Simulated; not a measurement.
# A Zn vacancy in rutile ZnF2, 71 atoms, charge −2, part 3 of 4

PAW.

## 4. Elastic band between the two sites

File in.yaml:

```yaml
crystal:
  lattice:
    - [9.434236, 0.000000, 0.000000]
    - [0.000000, 9.434236, 0.000000]
    - [0.000000, 0.000000, 9.385863]
  atoms:
    - { symbol: Zn, position: [0.000095, 0.000347, 0.000510] }
    - { symbol: Zn, position: [0.000119, 0.000375, 0.333284] }
    - { symbol: Zn, position: [0.000128, 0.000381, 0.666057] }
    - { symbol: Zn, position: [0.000196, 0.500434, 0.999668] }
    - { symbol: Zn, position: [0.000207, 0.500426, 0.333311] }
    - { symbol: Zn, position: [0.000225, 0.500405, 0.666951] }
    - { symbol: Zn, position: [0.500212, 0.000424, 0.999657] }
    - { symbol: Zn, position: [0.500209, 0.000425, 0.333292] }
    - { symbol: Zn, position: [0.500201, 0.000416, 0.666934] }
    - { symbol: Zn, position: [0.500078, 0.500340, 0.007784] }
    - { symbol: Zn, position: [0.500120, 0.500375, 0.658778] }
    - { symbol: Zn, position: [0.254921, 0.255139, 0.169701] }
    - { symbol: Zn, position: [0.254988, 0.255189, 0.496887] }
    - { symbol: Zn, position: [0.248801, 0.248999, 0.833289] }
    - { symbol: Zn, position: [0.251646, 0.748991, 0.166487] }
    - { symbol: Zn, position: [0.251667, 0.748977, 0.500124] }
    - { symbol: Zn, position: [0.252642, 0.748010, 0.833295] }
    - { symbol: Zn, position: [0.748699, 0.251911, 0.166494] }
    - { symbol: Zn, position: [0.748704, 0.251908, 0.500134] }
    - { symbol: Zn, position: [0.747716, 0.252872, 0.833317] }
    - { symbol: Zn, position: [0.745269, 0.745484, 0.169703] }
    - { symbol: Zn, position: [0.745355, 0.745562, 0.496883] }
    - { symbol: Zn, position: [0.751469, 0.751678, 0.833292] }
    - { symbol: F, position: [0.152286, 0.152353, 0.002171] }
    - { symbol: F, position: [0.148188, 0.148286, 0.333332] }
    - { symbol: F, position: [0.152290, 0.152391, 0.664436] }
    - { symbol: F, position: [0.143738, 0.657688, 0.995974] }
    - { symbol: F, position: [0.145868, 0.656547, 0.333332] }
    - { symbol: F, position: [0.143769, 0.657663, 0.670661] }
    - { symbol: F, position: [0.657573, 0.143843, 0.995985] }
    - { symbol: F, position: [0.656408, 0.145993, 0.333307] }
    - { symbol: F, position: [0.657534, 0.143873, 0.670676] }
    - { symbol: F, position: [0.654743, 0.654795, 0.997193] }
    - { symbol: F, position: [0.658993, 0.659074, 0.333344] }
    - { symbol: F, position: [0.654751, 0.654824, 0.669406] }
    - { symbol: F, position: [0.345493, 0.345902, 0.997177] }
    - { symbol: F, position: [0.341249, 0.341640, 0.333258] }
    - { symbol: F, position: [0.345531, 0.345908, 0.669402] }
    - { symbol: F, position: [0.342801, 0.857003, 0.995936] }
    - { symbol: F, position: [0.343957, 0.854868, 0.333293] }
    - { symbol: F, position: [0.342808, 0.856993, 0.670628] }
    - { symbol: F, position: [0.856570, 0.343208, 0.995955] }
    - { symbol: F, position: [0.854488, 0.344316, 0.333280] }
    - { symbol: F, position: [0.856589, 0.343184, 0.670622] }
    - { symbol: F, position: [0.848001, 0.848319, 0.002146] }
    - { symbol: F, position: [0.852110, 0.852422, 0.333235] }
    - { symbol: F, position: [0.848013, 0.848333, 0.664393] }
    - { symbol: F, position: [0.097172, 0.403219, 0.165515] }
    - { symbol: F, position: [0.097168, 0.403187, 0.501091] }
    - { symbol: F, position: [0.100303, 0.404049, 0.833320] }
    - { symbol: F, position: [0.099038, 0.901408, 0.165157] }
    - { symbol: F, position: [0.099043, 0.901407, 0.501431] }
    - { symbol: F, position: [0.097047, 0.903359, 0.833286] }
    - { symbol: F, position: [0.607027, 0.393239, 0.146420] }
    - { symbol: F, position: [0.607009, 0.393247, 0.520086] }
    - { symbol: F, position: [0.597748, 0.402628, 0.833269] }
    - { symbol: F, position: [0.597259, 0.903275, 0.165517] }
    - { symbol: F, position: [0.597279, 0.903299, 0.501072] }
    - { symbol: F, position: [0.596412, 0.900149, 0.833296] }
    - { symbol: F, position: [0.403077, 0.097495, 0.165513] }
    - { symbol: F, position: [0.403084, 0.097494, 0.501079] }
    - { symbol: F, position: [0.403956, 0.100634, 0.833300] }
    - { symbol: F, position: [0.393223, 0.607557, 0.146436] }
    - { symbol: F, position: [0.393266, 0.607565, 0.520144] }
    - { symbol: F, position: [0.402526, 0.598136, 0.833294] }
    - { symbol: F, position: [0.901267, 0.099401, 0.165146] }
    - { symbol: F, position: [0.901243, 0.099389, 0.501419] }
    - { symbol: F, position: [0.903236, 0.097429, 0.833283] }
    - { symbol: F, position: [0.903184, 0.597610, 0.165535] }
    - { symbol: F, position: [0.903161, 0.597550, 0.501099] }
    - { symbol: F, position: [0.900048, 0.596737, 0.833292] }
  symmetry: { detect: false }
kpoints:
  mp_grid: { grid: [1, 1, 1], shift: [0.25, 0.25, 0.25] }
hamiltonian:
  xc: pbesol
total_charge: -2
scf:
  occupations: { method: fermi_dirac, width: 0.01 }
neb:
  images: 5
  f_tol: 0.06
  max_iterations: 90
  relax_end_points: true
  final_atoms:
    - { symbol: Zn, position: [0.000095, 0.000347, 0.000510] }
    - { symbol: Zn, position: [0.000119, 0.000375, 0.333284] }
    - { symbol: Zn, position: [0.000128, 0.000381, 0.666057] }
    - { symbol: Zn, position: [0.000196, 0.500434, 0.999668] }
    - { symbol: Zn, position: [0.000207, 0.500426, 0.333311] }
    - { symbol: Zn, position: [0.000225, 0.500405, 0.666951] }
    - { symbol: Zn, position: [0.500212, 0.000424, 0.999657] }
    - { symbol: Zn, position: [0.500209, 0.000425, 0.333292] }
    - { symbol: Zn, position: [0.500201, 0.000416, 0.666934] }
    - { symbol: Zn, position: [0.500078, 0.500340, 0.007784] }
    - { symbol: Zn, position: [0.500000, 0.500000, 0.333330] }
    - { symbol: Zn, position: [0.254921, 0.255139, 0.169701] }
    - { symbol: Zn, position: [0.254988, 0.255189, 0.496887] }
    - { symbol: Zn, position: [0.248801, 0.248999, 0.833289] }
    - { symbol: Zn, position: [0.251646, 0.748991, 0.166487] }
    - { symbol: Zn, position: [0.251667, 0.748977, 0.500124] }
    - { symbol: Zn, position: [0.252642, 0.748010, 0.833295] }
    - { symbol: Zn, position: [0.748699, 0.251911, 0.166494] }
    - { symbol: Zn, position: [0.748704, 0.251908, 0.500134] }
    - { symbol: Zn, position: [0.747716, 0.252872, 0.833317] }
    - { symbol: Zn, position: [0.745269, 0.745484, 0.169703] }
    - { symbol: Zn, position: [0.745355, 0.745562, 0.496883] }
    - { symbol: Zn, position: [0.751469, 0.751678, 0.833292] }
    - { symbol: F, position: [0.152286, 0.152353, 0.002171] }
    - { symbol: F, position: [0.148188, 0.148286, 0.333332] }
    - { symbol: F, position: [0.152290, 0.152391, 0.664436] }
    - { symbol: F, position: [0.143738, 0.657688, 0.995974] }
    - { symbol: F, position: [0.145868, 0.656547, 0.333332] }
    - { symbol: F, position: [0.143769, 0.657663, 0.670661] }
    - { symbol: F, position: [0.657573, 0.143843, 0.995985] }
    - { symbol: F, position: [0.656408, 0.145993, 0.333307] }
    - { symbol: F, position: [0.657534, 0.143873, 0.670676] }
    - { symbol: F, position: [0.654743, 0.654795, 0.997193] }
    - { symbol: F, position: [0.658993, 0.659074, 0.333344] }
    - { symbol: F, position: [0.654751, 0.654824, 0.669406] }
    - { symbol: F, position: [0.345493, 0.345902, 0.997177] }
    - { symbol: F, position: [0.341249, 0.341640, 0.333258] }
    - { symbol: F, position: [0.345531, 0.345908, 0.669402] }
    - { symbol: F, position: [0.342801, 0.857003, 0.995936] }
    - { symbol: F, position: [0.343957, 0.854868, 0.333293] }
    - { symbol: F, position: [0.342808, 0.856993, 0.670628] }
    - { symbol: F, position: [0.856570, 0.343208, 0.995955] }
    - { symbol: F, position: [0.854488, 0.344316, 0.333280] }
    - { symbol: F, position: [0.856589, 0.343184, 0.670622] }
    - { symbol: F, position: [0.848001, 0.848319, 0.002146] }
    - { symbol: F, position: [0.852110, 0.852422, 0.333235] }
    - { symbol: F, position: [0.848013, 0.848333, 0.664393] }
    - { symbol: F, position: [0.097172, 0.403219, 0.165515] }
    - { symbol: F, position: [0.097168, 0.403187, 0.501091] }
    - { symbol: F, position: [0.100303, 0.404049, 0.833320] }
    - { symbol: F, position: [0.099038, 0.901408, 0.165157] }
    - { symbol: F, position: [0.099043, 0.901407, 0.501431] }
    - { symbol: F, position: [0.097047, 0.903359, 0.833286] }
    - { symbol: F, position: [0.607027, 0.393239, 0.146420] }
    - { symbol: F, position: [0.607009, 0.393247, 0.520086] }
    - { symbol: F, position: [0.597748, 0.402628, 0.833269] }
    - { symbol: F, position: [0.597259, 0.903275, 0.165517] }
    - { symbol: F, position: [0.597279, 0.903299, 0.501072] }
    - { symbol: F, position: [0.596412, 0.900149, 0.833296] }
    - { symbol: F, position: [0.403077, 0.097495, 0.165513] }
    - { symbol: F, position: [0.403084, 0.097494, 0.501079] }
    - { symbol: F, position: [0.403956, 0.100634, 0.833300] }
    - { symbol: F, position: [0.393223, 0.607557, 0.146436] }
    - { symbol: F, position: [0.393266, 0.607565, 0.520144] }
    - { symbol: F, position: [0.402526, 0.598136, 0.833294] }
    - { symbol: F, position: [0.901267, 0.099401, 0.165146] }
    - { symbol: F, position: [0.901243, 0.099389, 0.501419] }
    - { symbol: F, position: [0.903236, 0.097429, 0.833283] }
    - { symbol: F, position: [0.903184, 0.597610, 0.165535] }
    - { symbol: F, position: [0.903161, 0.597550, 0.501099] }
    - { symbol: F, position: [0.900048, 0.596737, 0.833292] }
```

Launch:

```console
$ dft run in.yaml --threads 8 --pin off --max-ram 118750MiB --runs-dir r --events-out ev --progress --plain --backend cuda --devices 0, --max-vram 170GiB
```

What it wrote:

```text
Pseudopotentials: kind: paw
Functional definition: PBEsol
  exchange = pbesol_x
  correlation = pbesol_c
parallel-image band execution: 3 concurrent image workers
NEB image 0
Crystal: 71 atoms, lattice volume = 835.387 Å³
Basis set: ecut = 420 eV, 16327 PW (Γ), exchange–correlation on 128×128×128 points (8 copies of the dense FFT grid, shifted against one another)
Bands: 378, of which v1, the nominal top of the filled ones, is band 307 counted from 1 (306 counted from 0)
Symmetry: 1 space group operations
k-points: 1
Non-local potential: Zn, projectors of the file, l = 0: 2, l = 1: 2, l = 2: 3, l = 3: 1
Non-local potential: F, projectors of the file, l = 0: 2, l = 1: 2, l = 2: 1
PAW form: soft (Blöchl's): semilocal exchange-correlation on the pseudo side does not see the compensation charge
PAW frozen core: Zn, regenerated for the run's functional, and the local potential with it (the file was generated under x = pbe(κ = 0.804, μ = 0.2195149727645171), c = pbe(β = 0.06672455060314922))
PAW frozen core: F, regenerated for the run's functional, and the local potential with it (the file was generated under x = pbe(κ = 0.804, μ = 0.2195149727645171), c = pbe(β = 0.06672455060314922))
PAW one-centre angular grid: Zn, 590 points (default); XC on 64 Gauss nodes
PAW one-centre angular grid: F, 110 points (default); XC on 64 Gauss nodes
Initial density: superposition of atomic densities (neutral atoms scaled as one to the charged cell's electrons: chi_scale 0, normalization atom), corrected by the library's trained network
Initial wavefunctions: pseudopotential atomic-orbital guess
Functional: x = pbesol(κ = 0.804, μ = 0.12345679012345678), c = pbesol(β = 0.046)
SCF iter   1: F=—  HF=-113900.016780 eV  |F-HF|=—  |Δ(HF+E_count)|=         —  Δρ=2.71e-2  dr2=3.46e0  ethr=1.77e-3  ⟨swp⟩=6.0  Hψ=1550  notcnv=0  defer=7
preconditioner: auto → Resta (q_TF=auto, 2.592 Å⁻¹)  ε∞=5.0  [insulator: Δε(μ)=3.693 eV  Ē_g=15.893 eV  σ=0.010 eV  W_gap=1.00  n_scr=250 (ndim 8)  ℏωp=31.8 eV  f_vac=0.139  D(μ)=0.00/eV (n_scr^D=0)  ε∞_Penn≈5.0]
SCF iter   2: F=—  HF=-113898.887272 eV  |F-HF|=—  |Δ(HF+E_count)|=    1.13e0  Δρ=3.49e-3  dr2=8.52e-2  ethr=5.64e-4  ⟨swp⟩=2.0  Hψ=697  notcnv=0  defer=67
[... 7 lines of SCF cycles left out ...]
SCF iter  10: F=—  HF=-113898.855592 eV  |F-HF|=—  |Δ(HF+E_count)|=   4.04e-7  Δρ=6.51e-6  dr2=2.66e-7  ethr=1.07e-10  ⟨swp⟩=2.0  Hψ=618  notcnv=0  defer=67
SCF iter  11: F=-113898.855592 eV  HF=-113898.855592 eV  |F-HF|=1.28e-8  |Δ(HF+E_count)|=   1.58e-8  Δρ=1.47e-6  dr2=2.30e-8  ethr=1.63e-11  ⟨swp⟩=3.0  Hψ=1266  notcnv=0
SCF 1 converged in 11 iterations: F = -113898.855592 eV  dr2 = 2.30e-8
NSCF: frozen V_eff on 1 k-points
NEB image 6
[... 8 lines left out ...]
NSCF: frozen V_eff on 1 k-points
NEB end point (image 0): max|allowed force component| = 1.049e-2 eV/Å (the criterion of neb.relax_end_points is 1.200e-2)
NEB end point (image 6): max|allowed force component| = 3.910e0 eV/Å (the criterion of neb.relax_end_points is 1.200e-2)
NEB image 0, for its relaxation
[... 2 lines left out ...]
[... from here the SCF cycle lines were not kept, up to the last twenty ...]
[... 1 line left out ...]
NEB image 0
NSCF: frozen V_eff on 1 k-points
NEB end point (image 0): relaxed in 3 SCF iterations, 0.000000 eV lower, largest move of an atom 0.000 Å; not tested for a saddle point
NEB image 6, for its relaxation
[... 1 line left out ...]
NEB image 6, for its relaxation
[... 1 line left out ...]
NEB image 6, for its relaxation
[... 1 line left out ...]
NEB image 6, for its relaxation
[... 1 line left out ...]
NEB image 6, for its relaxation
[... 1 line left out ...]
NEB image 6
[... 1 line left out ...]
NSCF: frozen V_eff on 1 k-points
NEB end point (image 6): relaxed in 39 SCF iterations, 2.681477 eV lower, largest move of an atom 0.374 Å; not tested for a saddle point
NEB image 1
[... 1 line left out ...]
NEB image 2
[... 1 line left out ...]
NEB image 3
[... 1 line left out ...]
NEB image 4
NEB image 5
[... 9 lines left out ...]
SCF converged after 6 iterations
Free energy (F): -113897.885318 eV
Harris-Foulkes:  -113897.885318 eV  (|F-HF|=1.85e-8)
Internal energy: -113897.885318 eV  (E = F + TS)
E sigma→0 (E₀):  -113897.885318 eV
Fermi energy:    5.635382 eV
--- Per-component energies (eV) ---
  E_band       = -1505.144723
  E_kinetic    = 12913.187443
  E_local      = -69131.088047  (includes V_loc(G=0)·N_el)
  E_nonlocal   = 17948.777139
  E_hartree    = 27710.645327
  E_xc         = -6849.563247
  E_vxc        = -6020.891936  (∫ρ·V_xc dr)
  E_paw        = -50704.761786  (= ΣΔE_a)
  E_vpaw       = -12636.515202  (= ΣTr[D̂ρ^β])
  E_aug_tail   = 0.089016  (compensation charges beyond the density's cutoff)
  E_ewald      = -45805.547572
  E_core_change = 20.376410  (= ΣΔE_core)
  E_smearing   = -0.000000  (= −TS)
  E_closure    = 0.000000  (closes the sum)
  E_deformation_potential = -23.353116  (in the stress; not in F)
  Σ components = -113897.885318   (vs F -113897.885318, Δ=0.00e0)
--- Forces (eV/Å), atoms counted from 1 ---
  atom   1  Zn     0.00123488     0.00081840     0.00000368
  atom   2  Zn    -0.00415942    -0.00297588     0.00186179
[... 7 atoms left out ...]
  atom  10  Zn     0.00181253     0.00182424     0.00231823
  atom  11  Zn    -0.00543798     0.00082142     0.00554215
[... 1 atom left out ...]
  atom  13  Zn    -0.00606831    -0.00602409    -0.00339240
[... 5 atoms left out ...]
  atom  19  Zn     0.00060593     0.00669597    -0.00120616
[... 2 atoms left out ...]
  atom  22  Zn    -0.00674819    -0.00543330    -0.00161095
[... 5 atoms left out ...]
  atom  28  F     -0.00063258    -0.00135537     0.00052409
[... 5 atoms left out ...]
  atom  34  F      0.00274613     0.00041450    -0.00227608
[... 1 atom left out ...]
  atom  36  F     -0.00540845    -0.00303034     0.00129542
  atom  37  F     -0.00167384    -0.00090997    -0.00706554
  atom  38  F      0.00173451    -0.00510695     0.00643705
[... 15 atoms left out ...]
  atom  54  F     -0.00187604    -0.00207845     0.00000944
  atom  55  F     -0.00187218    -0.00360250     0.00131406
[... 7 atoms left out ...]
  atom  63  F      0.00076991    -0.00043466     0.00004549
  atom  64  F      0.00862850     0.00594805    -0.00630854
[... 7 atoms left out ...]
  max |Σ_I F_I| component: 2.81e-4 eV/Å
--- Band table (eV) ---
[... 1 line left out ...]
--- NEB band (7 images, 24 band iterations, 1599 SCF iterations, 42 more in tests of the images' electronic states and relaxations of end points) ---
  forward barrier  = 0.970275 eV
  backward barrier = 0.970521 eV
  lagrangian_above_aufbau_ev (what the smearing adds, to first order; not taken off the barriers): saddle image -0.000000 eV, end points -0.000000 and -0.000000 eV
  climbing image's point = a first-order saddle point (lowest curvatures found: -0.60 and 0.20 eV/Å²)
  energies are F+E_penalty+E_count in eV, relative to image 0
  image     s (Å)  Δ vs image 0  max|band force component| (eV/Å)
      0    0.0000      0.000000                                 —
      1    0.8119      0.417177                          2.653e-2
  *   2    1.6260      0.970275                          8.635e-3
      3    2.2913      0.950292                          2.696e-2
      4    2.9561      0.903682                          2.163e-2
      5    3.6208      0.259980                          1.144e-2
      6    4.2855     -0.000247                                 —
  saddle-point geometry (image 2):
  cell:  # Å, volume = 835.3869 Å³
    - [9.434236, 0.0, 0.0]
    - [0.0, 9.434236, 0.0]
    - [0.0, 0.0, 9.385863]
  atoms:
    - { symbol: Zn, position: [-0.00028358723279430084, 6.365624531501639e-5, 0.0008034054909227222] }
    - { symbol: Zn, position: [-0.0025724523282610007, -0.0024844860460318625, 0.32788669685611843] }
[... 7 atoms left out ...]
    - { symbol: Zn, position: [0.5016340903891541, 0.5018576099824398, -0.005053865908800085] }
    - { symbol: Zn, position: [0.459567264287785, 0.4582502377229528, 0.5425230186774251] }
[... 16 atoms left out ...]
    - { symbol: F, position: [0.14640715835447948, 0.6585026486922061, 0.33534714480835925] }
[... 5 atoms left out ...]
    - { symbol: F, position: [0.6568813749688802, 0.6585424268201373, 0.3280647758812431] }
[... 2 atoms left out ...]
    - { symbol: F, position: [0.34874430742910206, 0.3480531922987106, 0.36548368851759233] }
[... 16 atoms left out ...]
    - { symbol: F, position: [0.6020209492706593, 0.3941875588369855, 0.14652574721281483] }
    - { symbol: F, position: [0.6397276086010307, 0.40581075373349357, 0.49496317035764725] }
[... 7 atoms left out ...]
    - { symbol: F, position: [0.3927741205669813, 0.6009526521033476, 0.1466501809710327] }
    - { symbol: F, position: [0.40367774307440146, 0.6376950404975996, 0.4960007727196308] }
[... 7 atoms left out; the next input holds them all, rounded ...]
```

Wall time 46 s (1 × NVIDIA GB200 with 8 threads of Arm Neoverse-V2, shared host); peak host memory 2.4 GiB.

The converged band, image by image:

| image | path (Å) | energy (eV) | Zn11: x | y | z (Å) |
| --- | --- | --- | --- | --- | --- |
| 0 | 0.00 | 0.000 | 4.718 | 4.721 | 6.183 |
| 1 | 0.81 | 0.417 | 4.596 | 4.581 | 5.743 |
| 2 | 1.63 | 0.970 | 4.336 | 4.323 | 5.092 |
| 3 | 2.29 | 0.950 | 4.263 | 4.243 | 4.620 |
| 4 | 2.96 | 0.904 | 4.448 | 4.439 | 4.061 |
| 5 | 3.62 | 0.260 | 4.634 | 4.631 | 3.536 |
| 6 | 4.29 | 0.000 | 4.719 | 4.721 | 3.204 |

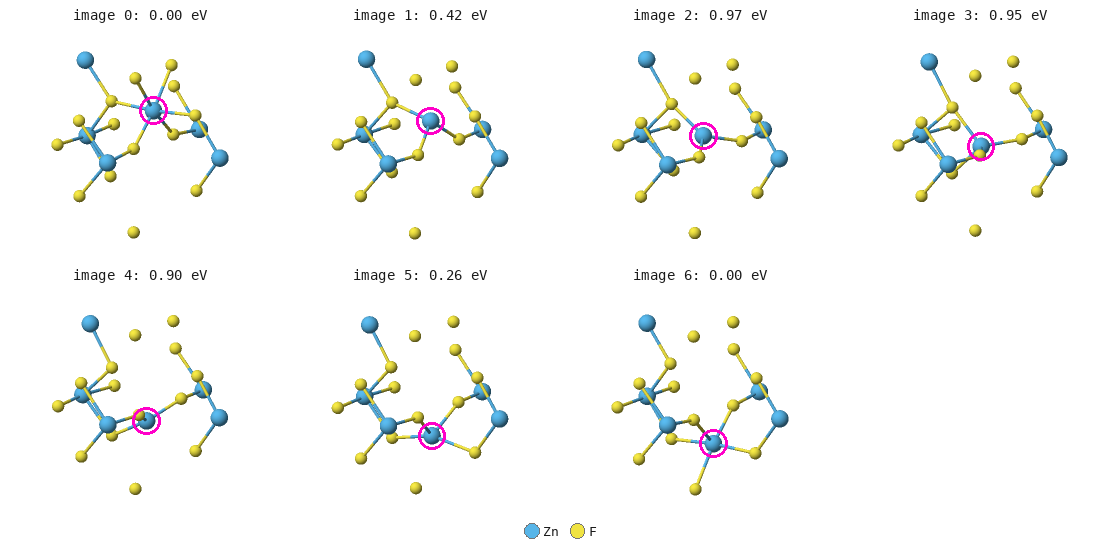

The atoms about the path in each image; Zn11 is ringed.

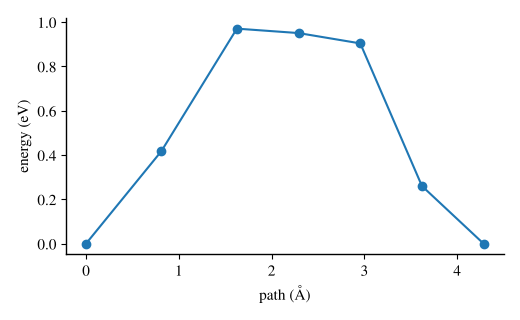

Energy along the path.

At the highest image the nearest atoms to Zn11 are F55 at 1.83 Å, F64 at 1.83 Å, F38 at 1.92 Å, F37 at 2.22 Å, F35 at 2.84 Å.

The barrier read from these images is 0.97 eV, at the single k point (¼, ¼, ¼) in a cell of 71 atoms.

(Continued in part 4 of 4.)
